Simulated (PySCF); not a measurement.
Input

```
{"job": {"kind": "nmr", "xc": "PBE0", "basis": "pcSseg-1"}, "charge": 0, "multiplicity": 1}
O      2.742424    -1.647573     0.165104
C      2.561649    -1.084510    -0.873220
O      1.528522    -0.340862    -1.234754
C      0.452196    -0.111800    -0.397688
C      0.210379    -0.526422     0.838516
C     -1.124244    -0.035357     1.312045
C     -1.532175     1.015022     0.262438
C     -0.662864     0.722129    -0.968763
H      3.270439    -1.106486    -1.720619
H      0.841461    -1.148345     1.444604
H     -1.068663     0.384589     2.316653
H     -1.832702    -0.867827     1.343116
H     -2.594520     0.970910     0.031889
H     -1.309870     2.013078     0.639596
H     -0.285727     1.625749    -1.446728
H     -1.203902     0.146648    -1.723599
```

Launched as:

```sh
OMP_NUM_THREADS=1 python probes_run.py task.json out
```

Geometry: GFN2-xTB.

Level of theory: PBE0/pcSseg-1, SCF density, gas phase, non-relativistic (PySCF 2.14.0).

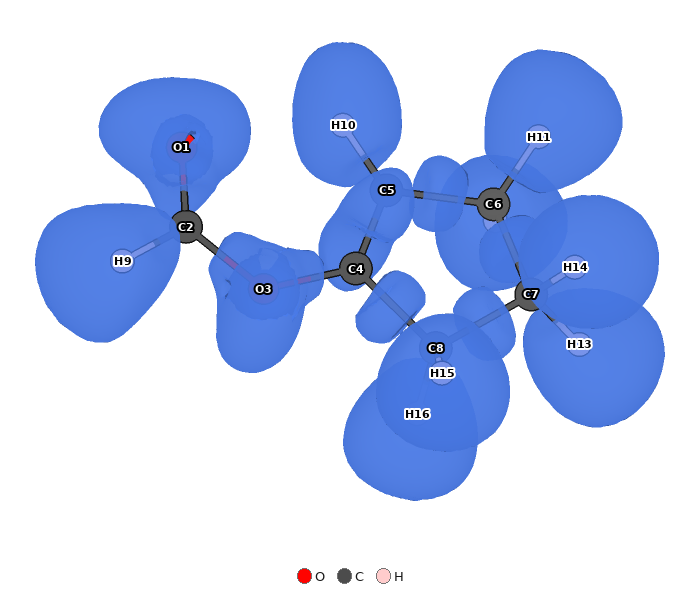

C6H8O2. Isosurface of the ELF at 0.75 (blue), seen at a tilt. Only the valence region is drawn (cores and ρ < 0.01 e/Å³ removed).

Question: Identify the bonds, lone pairs and shells in this picture.

Answer: The surface consists of five regions between bonded C–C atoms (shared pairs), eight regions around hydrogen nuclei and two regions on O in which the atom's valence shell and bonds are merged. Along the contacts the grid gives the following. C–O (1.19 Å): the ELF peaks at about 0.85 between the atoms (a short, multiple covalent bond). C–C (1.33 Å): the ELF peaks at about 0.95 between the atoms (a multiple bond).

The PBE0/pcSseg-1 NMR shielding run behind this (16 atoms in its input) took 28 s on one thread of Arm Neoverse V2, with a peak memory of 0.79 GiB. The host was shared with other jobs.
